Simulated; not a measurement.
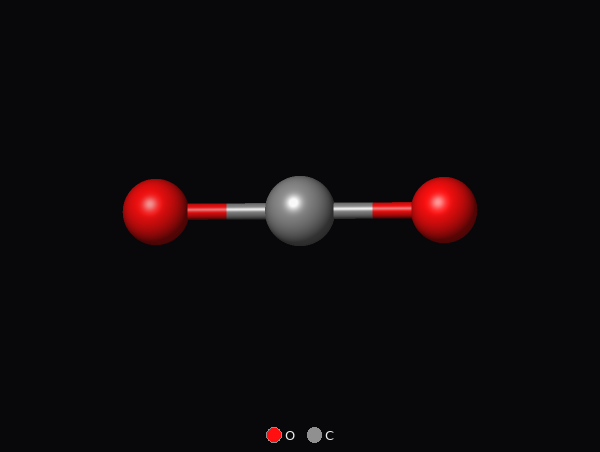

The geometry was computed by an optimisation with PBE0-D4/def2-TZVP. Method: RKS PBE0-D4/def2-TZVPP.

Predict the main results.

The species is CO2.
- HOMO energy (Kohn–Sham orbital): −10.69 eV
- LUMO energy (Kohn–Sham orbital): 0.81 eV
- HOMO–LUMO gap: 11.50 eV

Time and hardware: the PBE0-D4/def2-TZVPP run behind this (3 atoms in its input) took 0.3 s (wall time) on 8 threads of Arm Neoverse V1. The host was shared, and the program was a development build.
